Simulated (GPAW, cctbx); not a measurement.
# How far are the atoms of K3Sc from free atoms?

Aim: compute the bonding part of the density of K3Sc, find which reflections carry it, and see how it biases an ordinary refinement.

The start was made by putting kin elements into a known structure type; the compound need not exist, or be stable, in this form. All numbers below are calculated.

## Step 1: Find the equilibrium geometry

The density hangs on the geometry, so cell and atoms are relaxed first, with the symmetry held. The cutoff is set higher than for the density because stress converges slowly with plane waves.

Settings: GPAW 26.7.0, PBE, 570 eV, 4×4×4 k-points, Fermi–Dirac width 0.1 eV, BFGS to 0.03 eV/Å.

```text
cell
1.0
     0.000000000    4.285000000    4.285000000
     4.285000000    0.000000000    4.285000000
     4.285000000    4.285000000    0.000000000
Sc K
1 3
Direct
0.000000000 0.000000000 0.000000000
0.500000000 0.500000000 0.500000000
0.750000000 0.750000000 0.750000000
0.250000000 0.250000000 0.250000000
```

```console
$ OMP_NUM_THREADS=1 mpirun -n 4 gpaw python run.py > gpaw.log
```

```text
BFGS:    0       -5.354148        1.019945
BFGS:    1       -5.398037        0.977957
BFGS:    2       -5.748619        0.579237
BFGS:    3       -5.932738        0.242227
BFGS:    4       -5.979007        0.037474
BFGS:    5       -5.980521        0.003182
cell  6.7681 6.7681 6.7681  60.00 60.00 60.00
volume 219.224 A^3, largest force 0.000 eV/A, largest stress 0.01 GPa
```

The cell moved far, while the k-mesh and basis were chosen for the start, so the final shape may be somewhat biased.

After 5 steps the volume has changed by +39.3 % and the energy by -0.626 eV; the largest stress left is 0.01 GPa. It took 55 s on 4 cores of Intel(R) Xeon(R) Platinum 8488C (Sapphire Rapids) (shared host), peak memory 1.2 GiB.

Relaxed structure: Fm-3m (no. 225), a = 9.5716 Å, b = 9.5716 Å, c = 9.5716 Å, α = 90.00°, β = 90.00°, γ = 90.00°.

| atom | mult. | x | y | z |
| --- | --- | --- | --- | --- |
| Sc1 | 4 | 0 | 0 | 0 |
| K1 | 4 | 1/2 | 0 | 0 |
| K2 | 8 | 1/4 | 1/4 | 3/4 |

## Step 2: The all-electron density

X-rays see the whole electron density, so the PAW density is rebuilt with its core regions. Subtracting spherical free atoms from the same code cancels the cores and leaves the deformation density Δρ, the part due to bonding.

Settings: PBE, 450 eV, 4×4×4 k-points, Fermi–Dirac width 0.1 eV; primitive cell of 4 atoms.

```console
$ OMP_NUM_THREADS=1 mpirun -n 4 gpaw python run.py > gpaw.log
```

```text
|iter:   1|       0s |   -6.339767 | +0.08 |       |
|iter:   2|       0s |   -6.265209 | -1.34 | -1.39 |
|iter:   3|       1s |   -5.784797 | -1.28 | -1.43 |
...
|iter:  11|       6s |   -5.782184c| -6.43 | -4.84c|
|iter:  12|       7s |   -5.782184c| -6.75 | -5.39c|
|iter:  13|       8s |   -5.782180c| -7.52c| -5.77c|
```

```text
grid (70, 70, 70)  electrons 78.000  moved by bonding 0.454 e
deformation density beyond 0.5 A of the nuclei: max 0.044, min -0.014 e/A^3
atom        x       y       z   Voronoi charge  moment
Sc1    0.0000  0.0000  0.0000     -0.063       0.00
K 2    0.5000  0.5000  0.5000      0.061       0.00
K 3    0.7500  0.7500  0.7500      0.001       0.00
K 4    0.2500  0.2500  0.2500      0.001       0.00
mean inner potential of superposed free atoms 7.557 V
total magnetic moment 0.000 muB
```

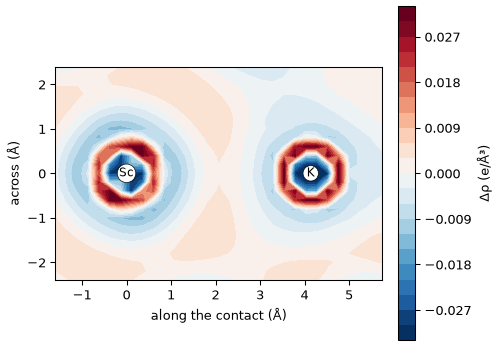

Deformation density in a plane through the shortest contact of the Sc atom at the origin; red gains electrons, blue loses them.

Sc gains most (-0.06 e) and K loses most (+0.02 e), in averages over each element's sites, as electronegativity suggests. Along the shortest contact from the Sc atom at the map's origin, Sc–K at 4.14 Å, Δρ is 0.00 e/Å³ at the midpoint and highest, +0.03, 3.51 Å from Sc (points within 0.5 Å of a nucleus left out): little piles up between the atoms, as is usual in a metallic crystal, which this run finds. At the midpoints of other shortest contacts it is 0.00 (K–K, 4.14 Å) e/Å³. Point values carry grid noise of about 0.01 e/Å³. The run needed 13 iterations, 15 s.

## Step 3: Structure factors

The Fourier components of Δρ, added to those of the free atoms, give the static X-ray structure factors; the Mott–Bethe relation turns them into the Fourier components V of the potential that fast electrons feel.

```text
static structure factors of the conventional cell: F in electrons, V (Mott-Bethe) in volts
   h  k  l      d  |F| table  |F| free   |F| DFT   change   |V| free  |V| DFT  change %
   1  1  1  5.5262     6.753     6.806     7.023    0.216     0.191    0.156    -18.1
   0  2  0  4.7858     6.373     6.418     6.363   -0.055     0.189    0.196      3.4
   0  2  2  3.3841   250.618   250.628   250.119   -0.508     3.674    3.704      0.8
   1  3  1  2.8859     5.547     5.431     5.267   -0.164     0.112    0.119      6.4
   2  2  2  2.7631     5.560     5.432     5.321   -0.110     0.102    0.107      4.3
   0  4  0  2.3929   220.986   220.934   221.263    0.329     2.726    2.716     -0.4
   1  3  3  2.1959     5.770     5.635     5.691    0.056     0.060    0.058     -2.4
   0  4  2  2.1403     5.796     5.665     5.734    0.069     0.056    0.054     -3.0
   2  4  2  1.9538   199.546   199.606   199.886    0.280     2.243    2.237     -0.2
   3  3  3  1.8421     5.866     5.778     5.869    0.091     0.039    0.038     -4.1
   1  5  1  1.8421     5.866     5.778     5.861    0.082     0.039    0.038     -3.7
   0  4  4  1.6920   183.187   183.332   183.467    0.135     1.925    1.923     -0.1
   1  5  3  1.6179     5.731     5.679     5.738    0.059     0.032    0.031     -2.5
   2  4  4  1.5953     5.701     5.652     5.684    0.032     0.031    0.031     -1.4
```

The largest X-ray change is -0.51 e on 022, 0.2 % of |F|. For electrons V goes as (Z − F)/g², so a change of F counts against Z − F, which is small at low angle and wherever the atoms' terms cancel: |V| of 111 moves by -18.1 % (0.19 to 0.16 V) against +3.2 % in |F|. The tabulated Hartree–Fock atoms differ from the free DFT atoms by up to 0.14 e, so the choice of reference atom matters too.

## Step 4: Which functional?

The same geometry is run with other functionals, to see whether the bonding signal is larger than the spread between approximations. Free atoms are LDA for LDA and PBE otherwise. Any other changed setting is in the row's label.

| run | ΔF 022 (e) | ΔF 040 (e) | ΔF 242 (e) | q(Sc) (e) | moved (e) | time |
| --- | --- | --- | --- | --- | --- | --- |
| PBE | -0.508 | +0.329 | +0.280 | -0.063 | 0.454 | 15 s |
| LDA | -0.447 | +0.253 | +0.242 | -0.061 | 0.415 | 12 s |
| revPBE | -0.502 | +0.447 | +0.351 | -0.074 | 0.521 | 14 s |

At the base's settings ΔF(022) spans -0.508 to -0.447 e, a spread of 12 % of the PBE value; over the three listed reflections the spread is at most 59 %, so the sign holds and the size hangs on the functional. Times are from shared hosts.

## Step 5: What a spherical-atom refinement makes of it

Routine crystallography fits spherical atoms. To see the bias, intensities are simulated from tabulated atoms plus the DFT change ΔF, so that bonding alone can misfit (10080 reflections of the full sphere, merged to the counts below, to 0.45 Å, 0.5 % proportional noise plus counting noise, assumed isotropic U as listed, Δρ smeared by the mean U) and refined with cctbx over different ranges.

```
                    range  data      R1  GooF  U Sc1 (true 0.0079)  U K1 (true 0.0081)  U K2 (true 0.0081)  largest shift (Å)  Δρ max, min (e/Å³)
                 all data   304  0.0042  1.03               0.0079              0.0081              0.0081             0.0000         0.06, -0.05
 low resolution, d > 0.84    59  0.0028  1.10               0.0080              0.0083              0.0083             0.0000         0.02, -0.02
     high order, d < 0.75   225  0.0053  0.95               0.0079              0.0081              0.0081             0.0000         0.04, -0.04
occupancies free, d > 0.7    96  0.0032  1.14               0.0079              0.0082              0.0082             0.0000         0.04, -0.03
```

With all data GooF is 1.03, so at this noise the bonding hardly shows; the top residual peak lies 0.71 Å from K and 3.44 Å from K. No U is off by more than 3 s.u. at low resolution. Symmetry fixes every coordinate, so the shifts are zero by construction. With Sc1 held at 1 and the scale free, the other occupancies refine to K1 1.001(0.001) and K2 1.000(0.001), within three s.u. of full.

## Step 6: Answer

Bonding moves 0.45 e in the primitive cell of K3Sc and changes the structure factors of the conventional cell in the table above by at most 0.51 e (022, 0.2 %), and among reflections above 2 % of the strongest by up to 3.2 % (111). The shortest bond, Sc–K, has Δρ = 0.00 e/Å³ at its midpoint, with no localised bond charge. At the base's settings ΔF(022) spans -0.508 to -0.447 e, a spread of 12 % of the PBE value; over the three listed reflections the spread is at most 59 %, so the sign holds and the size hangs on the functional. With all data GooF is 1.03, so at this noise the bonding hardly shows. Limits: static density, frozen cores, no spin–orbit coupling.

[Outputs are excerpts: Python notices, other lines and further rows are left out; steps that failed or that the build refused (PBEsol, TPSS) are not shown.]

[Logs are printed without paths, hosts, clocks, repeated set-up lines and the standing remarks that a program may print on its own settings, such as how far it seeks lower states.]
